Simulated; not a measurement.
# Single-point calculation of Yb$_{3}$PbO

System: Yb$_{3}$PbO (Pm-3m, 5 atoms in the cell).
Method: DFT PBE, scalar-relativistic, plane waves, PAW, spin-polarised.

The structure was built on a prototype by a generator; it need not be a known phase. It belongs to a series of runs on one base structure; here: started with a moment on Ce or Yb. Figures and captions count atoms from 1; the log counts them from 0 in places.

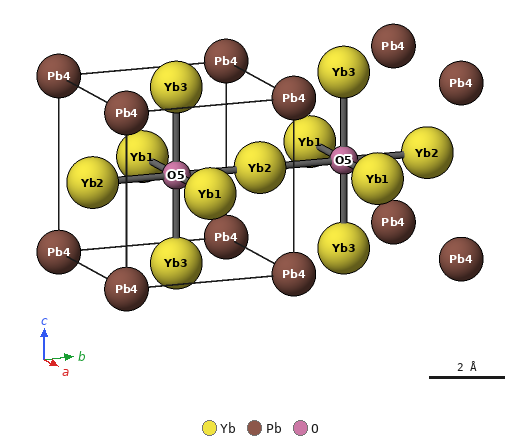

The input geometry (ball-and-stick view of the cell of the calculation, repeated 1 × 2 × 1, seen slightly off an axis; atoms are numbered from 1 in the order of the input). An atom can appear more than once, as a periodic image.

**Summary**

| quantity | value |
| --- | --- |
| outcome | converged |
| space group (tolerance 0.01 Å) | Pm-3m (221) |
| electrons treated | 92 |
| free energy | −53863.6618 eV |
| Fermi energy | 14.234 eV |
| gap on the k-point mesh | none (metallic) |
| net moment of the cell | 0.00 μB |
| integrated absolute moment | 0.00 μB |
| pressure | −0.14 GPa |
| largest force (length of the vector) | under 0.001 eV/Å |
| hardware | 8 threads of Arm Neoverse V2, 24 GiB of memory available, shared host |
| wall time | 3 s (CPU time 21 s) |
| peak memory | 0.64 GiB |

**Notes**

The electronic state found may not be the lowest one. The program warns: some starting moments were not kept. Spin–orbit coupling is left out, which matters for Pb.

**The input**
```yaml
crystal:
  lattice:
    - [4.8405616624, 0.0, 0.0]
    - [0.0, 4.8405616624, 0.0]
    - [0.0, 0.0, 4.8405616624]
  atoms:
    - { symbol: Yb, position: [0.0, 0.5, 0.5], spin: 1.0 }
    - { symbol: Yb, position: [0.5, 0.0, 0.5], spin: 1.0 }
    - { symbol: Yb, position: [0.5, 0.5, 0.0], spin: 1.0 }
    - { symbol: Pb, position: [0.0, 0.0, 0.0] }
    - { symbol: O, position: [0.5, 0.5, 0.5] }
basis:
  ecutwfc: 420
kpoints:
  mp_grid: { grid: [4, 4, 4] }
hamiltonian:
  xc: pbe
scf:
  occupations: { method: gaussian, width: 0.1 }
  lower_state_search: "off"
output:
  forces: true
  stress: true
  eigenvalues: true
  populations: true
  hubbard: { sites: [{ species: Yb, l: f }] }
magnetization:
  spin_polarized: true
```

Command:
```bash
dft run input.yaml --threads 8 --pin off --max-ram 14336MiB --backend cpu --events-out ev --progress --plain --runs-dir out
```

**The program's output**
```
Yb: projections on atomic orbitals take those of the free atom [Kr 4d10] 4f14 5s2 5p6 5d0 6s2, of charge +0.00 (hamiltonian.pseudopotentials.projection_atoms); the dataset's partial waves leave at most 1.5e-4 of an orbital's norm unspanned inside its sphere
Engine: dft, aarch64-unknown-linux-gnu
Pseudopotentials: kind: paw
Pseudopotential: Yb, paw, valence charge 24, recommended cutoff 420 eV (normal), Yb.paw
Pseudopotential: Pb, paw, valence charge 14, recommended cutoff 420 eV (normal), Pb.paw
Pseudopotential: O, paw, valence charge 6, recommended cutoff 420 eV (normal), O.paw
Functional definition: PBE
  parameter kappa = 0.804
  parameter beta = 0.06672455060314922
  exchange = pbe_x(kappa = kappa, mu = beta*pi^2/3)
  correlation = pbe_c(beta = beta)
Crystal: 5 atoms, lattice volume = 113.419 Å³
Basis set: ecut = 420 eV, 2205 PW (Γ), exchange–correlation on 72×72×72 points (8 copies of the dense FFT grid, shifted against one another)
Bands: 57, of which v1, the nominal top of the filled ones, is band 46 counted from 1 (45 counted from 0)
Symmetry: 48 space group operations
Space group: Pm-3m (ITA 221), of the structure as read, at distance tolerance 4.8e-5 Å
Magnetic group: BNS 221.92 (UNI 1594), of the structure as read, at distance tolerance 4.8e-5 Å
k-points: 10 of 64
Non-local potential: Yb, projectors of the file, l = 0: 3, l = 1: 2, l = 2: 2, l = 3: 3
Non-local potential: Pb, projectors of the file, l = 0: 2, l = 1: 2, l = 2: 2, l = 3: 2
Non-local potential: O, projectors of the file, l = 0: 2, l = 1: 2, l = 2: 1
PAW form: soft (Blöchl's): semilocal exchange-correlation on the pseudo side does not see the compensation charge
PAW one-centre angular grid: Yb, 590 points (default); XC on 64 Gauss nodes
PAW one-centre angular grid: Pb, 590 points (default); XC on 64 Gauss nodes
PAW one-centre angular grid: O, 110 points (default); XC on 64 Gauss nodes
Initial density: superposition of atomic densities (chi_scale 0.1, normalization cell, long waves kept (reshape's long-wave potential 0.12 eV rms))
Starting moments: Σ|m| = 3 μB on 3 of 5 sites
Initial wavefunctions: pseudopotential atomic-orbital guess
Functional: x = pbe(κ = 0.804, μ = 0.2195149727645171), c = pbe(β = 0.06672455060314922)
SCF iter   1: F=—  HF=-53865.464163 eV  |F-HF|=—  |Δ(HF+E_count)|=         —  Δρ=6.64e-2 (↑6.64e-2 ↓5.14e-2)  dr2=1.82e1  dr2_m=1.72e-1  M=1.565 μB ∫|m|=1.896 μB  β_m=0.30  ethr=3.10e-3  ⟨swp⟩=6.6  Hψ=4602  notcnv=0
preconditioner: auto → Kerker (q_TF=auto, 2.635 Å⁻¹)  [metal: Δε(μ)=0.031 eV  Ē_g=11.209 eV  σ=0.100 eV  W_gap=0.17  n_scr=32 (ndim 8)  ℏωp=32.3 eV  f_vac=0.000  D(μ)=27.72/eV (n_scr^D=586)]
spin=Collinear: Kerker preconditioning applied to the charge; magnetization (m = ρ↑ − ρ↓) channel mixes plain (no charge-response kernel on spin).
SCF iter   2: F=—  HF=-53867.277758 eV  |F-HF|=—  |Δ(HF+E_count)|=    1.81e0  Δρ=9.71e-2 (↑2.40e-2 ↓9.71e-2)  dr2=7.70e0  dr2_m=2.87e0  M=0.020 μB ∫|m|=0.100 μB  β_m=0.30  ethr=3.10e-3  ⟨swp⟩=3.5  Hψ=2930  notcnv=0  defer=62
SCF iter   3: F=—  HF=-53864.135345 eV  |F-HF|=—  |Δ(HF+E_count)|=    3.14e0  Δρ=3.39e-2 (↑3.39e-2 ↓1.40e-2)  dr2=3.21e0  dr2_m=3.74e-1  M=0.631 μB ∫|m|=0.778 μB  β_m=0.30  ethr=3.10e-3  ⟨swp⟩=4.2  Hψ=2983  notcnv=0  defer=98
SCF iter   4: F=—  HF=-53863.644781 eV  |F-HF|=—  |Δ(HF+E_count)|=   4.91e-1  Δρ=3.17e-2 (↑2.06e-2 ↓3.17e-2)  dr2=3.51e-1  dr2_m=6.71e-1  M=0.157 μB ∫|m|=0.349 μB  β_m=0.30  ethr=3.10e-3  ⟨swp⟩=2.9  Hψ=2033  notcnv=0  defer=88
SCF iter   5: F=—  HF=-53863.900429 eV  |F-HF|=—  |Δ(HF+E_count)|=   2.56e-1  Δρ=4.40e-2 (↑6.70e-3 ↓4.40e-2)  dr2=1.60e0  dr2_m=5.55e-1  M=0.015 μB ∫|m|=0.111 μB  β_m=0.30  ethr=3.82e-4  ⟨swp⟩=3.0  Hψ=2444  notcnv=0  defer=91
SCF iter   6: F=—  HF=-53863.714015 eV  |F-HF|=—  |Δ(HF+E_count)|=   1.86e-1  Δρ=2.70e-2 (↑6.26e-3 ↓2.70e-2)  dr2=4.83e-1  dr2_m=2.68e-1  M=0.014 μB ∫|m|=0.115 μB  β_m=0.30  ethr=3.82e-4  ⟨swp⟩=2.9  Hψ=1934  notcnv=0  defer=84
SCF iter   7: F=—  HF=-53863.638438 eV  |F-HF|=—  |Δ(HF+E_count)|=   7.56e-2  Δρ=1.24e-2 (↑1.24e-2 ↓7.10e-3)  dr2=2.71e-2  dr2_m=9.59e-2  M=0.082 μB ∫|m|=0.163 μB  β_m=0.30  ethr=3.82e-4  ⟨swp⟩=2.5  Hψ=1823  notcnv=0  defer=84
SCF iter   8: F=—  HF=-53863.652051 eV  |F-HF|=—  |Δ(HF+E_count)|=   1.36e-2  Δρ=1.22e-2 (↑1.22e-2 ↓2.38e-3)  dr2=1.01e-1  dr2_m=4.65e-2  M=0.085 μB ∫|m|=0.161 μB  β_m=0.30  ethr=2.94e-5  ⟨swp⟩=2.4  Hψ=2267  notcnv=0  defer=82
SCF iter   9: F=—  HF=-53863.661800 eV  |F-HF|=—  |Δ(HF+E_count)|=   9.75e-3  Δρ=8.45e-3 (↑8.45e-3 ↓2.60e-3)  dr2=3.52e-2  dr2_m=3.07e-2  M=0.063 μB ∫|m|=0.129 μB  β_m=0.30  ethr=2.94e-5  ⟨swp⟩=2.0  Hψ=1682  notcnv=0  defer=82
SCF iter  10: F=—  HF=-53863.661889 eV  |F-HF|=—  |Δ(HF+E_count)|=   8.90e-5  Δρ=6.75e-3 (↑6.75e-3 ↓1.95e-3)  dr2=2.46e-2  dr2_m=1.90e-2  M=0.050 μB ∫|m|=0.108 μB  β_m=0.30  ethr=2.94e-5  ⟨swp⟩=1.0  Hψ=1058  notcnv=0  defer=82
Mixer restart at iter 10: flushing history
spin-set hold released at iteration 10 (site moments contracting): the magnetisation degrees of freedom join the quasi-Newton model from the next iteration; the mixer history was flushed
SCF iter  11: F=—  HF=-53863.664241 eV  |F-HF|=—  |Δ(HF+E_count)|=   2.35e-3  Δρ=5.96e-3 (↑2.32e-3 ↓5.96e-3)  dr2=1.17e-2  dr2_m=1.75e-2  M=0.015 μB ∫|m|=0.064 μB  β_m=0.42  ethr=2.67e-5  ⟨swp⟩=2.0  Hψ=1511  notcnv=0  defer=82
SCF iter  12: F=—  HF=-53863.677710 eV  |F-HF|=—  |Δ(HF+E_count)|=   1.35e-2  Δρ=7.43e-3 (↑7.43e-3 ↓4.09e-3)  dr2=1.23e-1  dr2_m=3.06e-3  M=0.048 μB ∫|m|=0.088 μB  β_m=0.08  ethr=1.27e-5  ⟨swp⟩=3.1  Hψ=2543  notcnv=0  defer=82  recentre
SCF iter  13: F=—  HF=-53863.661004 eV  |F-HF|=—  |Δ(HF+E_count)|=   1.67e-2  Δρ=2.97e-3 (↑2.77e-3 ↓2.97e-3)  dr2=1.34e-4  dr2_m=8.54e-3  M=0.020 μB ∫|m|=0.058 μB  β_m=0.58  ethr=1.27e-5  ⟨swp⟩=2.5  Hψ=2264  notcnv=0  defer=82
SCF iter  14: F=—  HF=-53863.662394 eV  |F-HF|=—  |Δ(HF+E_count)|=   1.39e-3  Δρ=1.60e-3 (↑1.60e-3 ↓6.86e-4)  dr2=4.24e-3  dr2_m=2.55e-4  M=0.005 μB ∫|m|=0.014 μB  β_m=0.53  ethr=1.46e-7  ⟨swp⟩=3.0  Hψ=2870  notcnv=0  defer=82
SCF iter  15: F=—  HF=-53863.662071 eV  |F-HF|=—  |Δ(HF+E_count)|=   3.23e-4  Δρ=1.75e-4 (↑1.32e-4 ↓1.75e-4)  dr2=6.18e-6  dr2_m=2.09e-5  M=-0.002 μB ∫|m|=0.003 μB  β_m=0.59  ethr=1.46e-7  ⟨swp⟩=3.0  Hψ=2422  notcnv=0  defer=82
SCF iter  16: F=—  HF=-53863.661807 eV  |F-HF|=—  |Δ(HF+E_count)|=   2.64e-4  Δρ=4.14e-5 (↑4.14e-5 ↓3.20e-5)  dr2=1.55e-6  dr2_m=9.36e-7  M=-0.000 μB ∫|m|=0.004 μB  β_m=0.76  ethr=6.72e-9  ⟨swp⟩=3.0  Hψ=2411  notcnv=0  defer=82
SCF iter  17: F=—  HF=-53863.661810 eV  |F-HF|=—  |Δ(HF+E_count)|=   3.09e-6  Δρ=2.46e-5 (↑2.46e-5 ↓1.17e-5)  dr2=1.38e-6  dr2_m=1.09e-7  M=-0.000 μB ∫|m|=0.002 μB  β_m=0.76  ethr=1.68e-9  ⟨swp⟩=2.0  Hψ=1969  notcnv=0  defer=82
SCF iter  18: F=—  HF=-53863.661810 eV  |F-HF|=—  |Δ(HF+E_count)|=   2.72e-7  Δρ=1.17e-5 (↑5.44e-6 ↓1.17e-5)  dr2=2.54e-7  dr2_m=3.81e-8  M=-0.000 μB ∫|m|=0.001 μB  β_m=0.88  ethr=1.50e-9  ⟨swp⟩=2.1  Hψ=1597  notcnv=0  defer=82
iter 19 did not close the SCF: its close was put off for a magnetic moment that had not settled (scf_convergence_deferred on its scf_iter line)
SCF iter  19: F=-53863.661810 eV  HF=-53863.661810 eV  |F-HF|=2.38e-8  |Δ(HF+E_count)|=   3.51e-8  Δρ=2.87e-6 (↑2.50e-6 ↓2.87e-6)  dr2=3.41e-8  dr2_m=1.62e-9  M=-0.000 μB ∫|m|=0.000 μB  β_m=0.94  ethr=1.09e-10  ⟨swp⟩=12.9  Hψ=6044  notcnv=0
iter 20 did not close the SCF: its close was put off for a magnetic moment that had not settled (scf_convergence_deferred on its scf_iter line)
SCF iter  20: F=-53863.661810 eV  HF=-53863.661810 eV  |F-HF|=1.43e-9  |Δ(HF+E_count)|=   1.78e-9  Δρ=9.67e-7 (↑5.12e-7 ↓9.67e-7)  dr2=3.06e-9  dr2_m=1.12e-10  M=-0.000 μB ∫|m|=0.000 μB  β_m=0.97  ethr=3.70e-11  ⟨swp⟩=2.8  Hψ=4321  notcnv=0
SCF iter  21: F=-53863.661810 eV  HF=-53863.661810 eV  |F-HF|=1.42e-8  |Δ(HF+E_count)|=   1.09e-9  Δρ=1.67e-6 (↑1.25e-6 ↓1.67e-6)  dr2=8.73e-9  dr2_m=6.27e-11  M=-0.000 μB ∫|m|=0.000 μB  ethr=3.33e-12  ⟨swp⟩=2.3  Hψ=3546  notcnv=0
WARN: the starting moments were not kept: the SCF closed with an absolute magnetisation of 2.0e-5 μB, where they sum to 3 μB in size (3 sites). That is at most 0.1 of that sum. Measured as dr2_m measures the in/out step, that magnetisation stands 6.1e-11 eV from none, at or under the dr2_threshold of 1.0e-7 eV: it is no larger than a step whose dr2_m would equal this threshold. The system may hold no moment; this SCF shows only that its start led to no more than that. To try another start: raise the starting moments (crystal.atoms[].spin, magnetization.per_species, magnetization.initial_magnetization, or on a non-collinear deck that types none of these the spinor_matrix: blocks that start its atoms; where the total moment is fixed, keep their sum and leave initial_magnetization as it is; typed ones take the place of any that the run laid by itself, positive ones on a crystal's lanthanoids without a Hubbard term where scf.initial_density.shell_occupations: [] is typed) or, if the notice of its spin-set hold's release reads "site moments contracting" or "site moments show no strong build", lengthen the hold (scf.mixing.spin_hold: { on: { confirm: 4 } }). Each may lead to a state that holds a moment. A second SCF, from the converged charge density, with the starting moments and any scf.initial_density.shell_occupations laid on it anew, would have followed, and was not run: the deck does not ask for one (magnetization.retry_lost_moments is false, the default). To let it run, set magnetization.retry_lost_moments: true and run the deck again, where that key's refused combinations let it; where memory then withholds it, that run's warning says so.
SCF 1 converged in 21 iterations: F = -53863.661810 eV  dr2 = 8.73e-9
  greatest PAW one-centre occupation: 0.996 electrons in one spin orbital (limit 2), on the Yb atom at site 1 (counted from 0), in its partial waves of l = 0
```

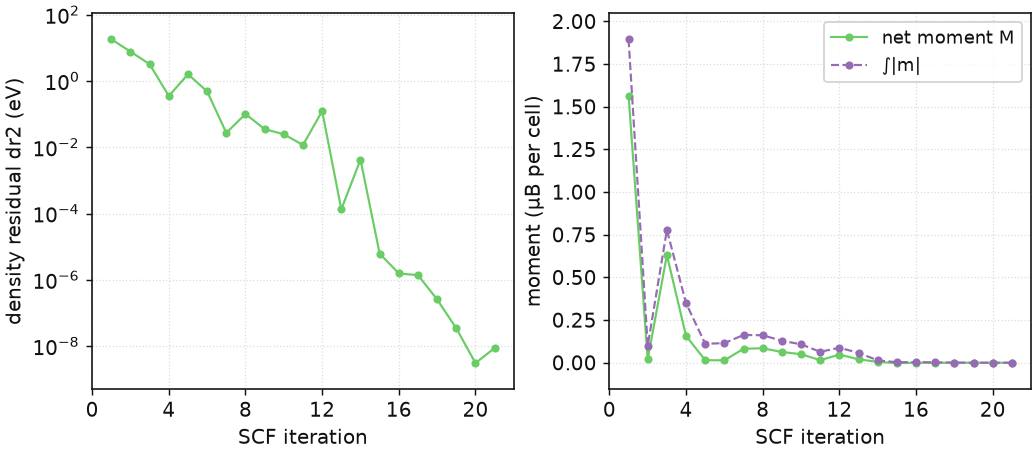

Convergence of the self-consistent field: density residual dr2 and magnetic moment against the SCF iteration. The residual falls unevenly and jumps up by a factor of two or more 5 times on the way down. The net moment goes from 1.6 to 0.0 μB per cell, and ∫|m| falls to zero.

```
SCF converged after 21 iterations
Magnetization: -0.0000 μB (46.0000 up, 46.0000 down)
Absolute magnetization: 0.0000 μB (∫|ρ↑−ρ↓|, with the PAW one-centre terms)
Spin contamination: 0.0000 ħ² per cell (⟨S²⟩ above its minimum at these occupations)
Per-site moments (μB) at R_I (Å): [(-2.147775441966038e-6, 0.9983658428700001), (-2.147775441834032e-6, 0.9983658428700001), (-2.1477754420114647e-6, 0.9983658428700001), (-1.2348347867641503e-6, 1.4119025151968003), (-1.4056148290627834e-6, 0.9983658428700001)]
Free energy (F): -53863.661810 eV
Harris-Foulkes:  -53863.661810 eV  (|F-HF|=1.42e-8)
Internal energy: -53863.653186 eV  (E = F + TS)
E sigma→0 (E₀):  -53863.657498 eV
Entropy (-TS):   -0.008624 eV (-1.725 meV/atom)
Fermi energy:    14.234198 eV
--- Per-component energies (eV) ---
  E_band       = 289.537259
  E_kinetic    = 1540.875373
  E_local      = -18964.414432  (includes V_loc(G=0)·N_el)
  E_nonlocal   = 2045.620428
  E_hartree    = 8269.442770
  E_xc         = -788.569285
  E_vxc        = -842.790304  (∫ρ·V_xc dr)
  E_paw        = -32630.231231  (= ΣΔE_a)
  E_vpaw       = -28.658089  (= ΣTr[D̂ρ^β])
  E_aug_tail   = 0.002500  (compensation charges beyond the density's cutoff)
  E_ewald      = -13336.379310
  E_smearing   = -0.008624  (= −TS)
  E_closure    = 0.000000  (closes the sum)
  Σ components = -53863.661810   (vs F -53863.661810, Δ=0.00e0)
--- Forces (eV/Å), atoms counted from 1 ---
  atom   1  Yb     0.00000000    -0.00000000     0.00000000
  atom   2  Yb     0.00000000    -0.00000000     0.00000000
  atom   3  Yb     0.00000000    -0.00000000     0.00000000
  atom   4  Pb     0.00000000     0.00000000     0.00000000
  atom   5  O      0.00000000    -0.00000000    -0.00000000
  max |Σ_I F_I| component: 2.18e-28 eV/Å
--- Stress (GPa, compression-positive) ---
       -0.136021       0.000000       0.000000
       -0.000000      -0.136021       0.000000
        0.000000       0.000000      -0.136021
  P = ⅓ Tr σ = -0.1360 GPa (-1.360 kbar)
--- Band table (eV; the first three rows and the last of 20) ---
  k-point 0 ↑: bands = ["-37.3248", "-37.2726", "-37.2726", "-10.0289", "-10.0289", "-10.0289", "-9.6938", "-9.6938", "-9.6938", "-9.5116", "-9.5116", "-9.5116", "-5.3906", "-2.2434", "-2.2434", "-2.2434", "-2.2353", "-2.2353", "4.9765", "9.5419", "9.5419", "9.5419", "13.4635", "13.4635", "13.4635", "13.5391", "13.5391", "13.7879", "13.8732", "13.8732", "13.8732", "13.9251", "13.9251", "13.9251", "13.9661", "13.9661", "13.9661", "13.9814", "13.9814", "13.9932", "13.9932", "13.9932", "14.0127", "14.0127", "14.0127", "14.4441", "14.4441", "14.4441", "14.4839", "14.7582", "14.7582", "14.7582", "18.4356", "18.4356", "18.4356", "18.8591", "20.2108"]
  k-point 1 ↑: bands = ["-37.3181", "-37.2792", "-37.2726", "-10.0059", "-9.9884", "-9.9884", "-9.7102", "-9.7102", "-9.7003", "-9.6450", "-9.5394", "-9.5394", "-5.1630", "-2.2430", "-2.2371", "-2.2371", "-2.2295", "-2.2268", "5.2523", "8.9358", "9.4808", "9.4808", "11.3336", "13.1659", "13.1659", "13.7948", "13.7989", "13.8156", "13.8735", "13.8735", "13.8840", "13.8986", "13.9122", "13.9122", "13.9334", "13.9369", "13.9369", "13.9669", "13.9669", "13.9744", "13.9812", "14.0086", "14.0086", "14.0533", "14.0871", "14.0871", "14.2767", "14.6425", "14.7104", "15.9452", "15.9452", "16.9788", "17.8294", "18.5667", "18.7978", "18.7978", "19.5218"]
  k-point 2 ↑: bands = ["-37.3074", "-37.2899", "-37.2726", "-9.9456", "-9.9342", "-9.9342", "-9.8078", "-9.7414", "-9.7414", "-9.7066", "-9.5661", "-9.5661", "-4.9375", "-2.2427", "-2.2308", "-2.2308", "-2.2239", "-2.2183", "5.5897", "8.4151", "9.4223", "9.4223", "10.1492", "12.9114", "12.9114", "13.8197", "13.8286", "13.8298", "13.8671", "13.8722", "13.8722", "13.8805", "13.8968", "13.8968", "13.9304", "13.9304", "13.9471", "13.9471", "13.9494", "13.9594", "13.9810", "14.0047", "14.0056", "14.0056", "14.0380", "14.0380", "15.0107", "15.1912", "15.9311", "16.3504", "17.2383", "17.5730", "17.5730", "17.6779", "17.8652", "17.8652", "18.5181"]
  k-point 9 ↓: bands = ["-37.2897", "-37.2897", "-37.2897", "-10.6570", "-9.9648", "-9.9648", "-9.9648", "-9.5289", "-9.5289", "-9.5289", "-9.4922", "-9.4922", "-4.2284", "-2.2494", "-2.2494", "-2.2494", "-2.2108", "-2.2108", "5.8016", "7.9824", "7.9824", "7.9824", "12.5107", "12.5107", "12.5107", "13.8003", "13.8003", "13.8003", "13.8572", "13.8572", "13.8733", "13.8733", "13.8733", "13.9093", "13.9461", "13.9461", "13.9461", "13.9973", "13.9973", "14.0144", "14.0144", "14.0144", "14.0294", "14.0294", "14.0294", "14.0333", "14.5282", "14.5282", "14.5282", "16.8876", "16.8876", "16.8876", "17.7791", "19.2085", "19.2085", "19.4401", "20.5768"]
--- Löwdin populations: 5 sites ---
  site symbol       q [e]    m [muB]
     0     Yb     23.8133     0.0000
     1     Yb     23.8133     0.0000
     2     Yb     23.8133     0.0000
     3     Pb     13.9466    -0.0000
     4      O      6.5012    -0.0000
  spilling = 0.001221 (of n_electrons = 92.000000)
--- Occupation matrices: 3 shells (Löwdin-built; ε = 2.00e-2, provisional) ---
  Yb0 f_4F: site group D4h (4/mmm)
  Yb0 f_4F up     Tr n = 6.9111  λ = 0.974 0.984 0.988 0.988 0.992 0.993 0.993  [7× z3 0.14 Eu(0.57)]
  Yb0 f_4F dn     Tr n = 6.9111  λ = 0.974 0.984 0.988 0.988 0.992 0.993 0.993  [7× z3 0.14 Eu(0.57)]
  Yb1 f_4F: site group D4h (4/mmm)
  Yb1 f_4F up     Tr n = 6.9111  λ = 0.974 0.984 0.988 0.988 0.992 0.993 0.993  [7× z3 0.14 Eu(0.57)]
  Yb1 f_4F dn     Tr n = 6.9111  λ = 0.974 0.984 0.988 0.988 0.992 0.993 0.993  [7× z3 0.14 Eu(0.57)]
  Yb2 f_4F: site group D4h (4/mmm)
  Yb2 f_4F up     Tr n = 6.9111  λ = 0.974 0.984 0.988 0.988 0.992 0.993 0.993  [7× z3 0.14 Eu(0.57)]
  Yb2 f_4F dn     Tr n = 6.9111  λ = 0.974 0.984 0.988 0.988 0.992 0.993 0.993  [7× z3 0.14 Eu(0.57)]
  Tr n, λ and their labels are of the run-group-symmetrised matrices; stabiliser: 96 of 96 elements of G0×{1,Θ} (closed), max defect 1.4e-6 at τ = 4.2e-3
```

**File populations.tsv**
```
# site	symbol	l	j	q_up	q_dn
# orbitals = lowdin
# n_electrons = 92.000000
# spilling = 0.001221
# projection_atom_Yb: [Kr 4d10] 4f14 5s2 5p6 5d0 6s2
0	Yb	0_5S	-	0.966971	0.966971
0	Yb	0_6S	-	0.190453	0.190452
0	Yb	1_5P	-	2.976180	2.976180
0	Yb	2_5D	-	0.861925	0.861923
0	Yb	3_4F	-	6.911113	6.911115
1	Yb	0_5S	-	0.966971	0.966971
1	Yb	0_6S	-	0.190453	0.190452
1	Yb	1_5P	-	2.976180	2.976180
1	Yb	2_5D	-	0.861925	0.861923
1	Yb	3_4F	-	6.911113	6.911115
2	Yb	0_5S	-	0.966971	0.966971
2	Yb	0_6S	-	0.190453	0.190452
2	Yb	1_5P	-	2.976180	2.976180
2	Yb	2_5D	-	0.861925	0.861923
2	Yb	3_4F	-	6.911113	6.911115
3	Pb	0_6S	-	0.618971	0.618971
3	Pb	1_6P	-	1.373191	1.373193
3	Pb	2_5D	-	4.981120	4.981120
4	O	0_2S	-	0.811846	0.811846
4	O	1_2P	-	2.438770	2.438772
```
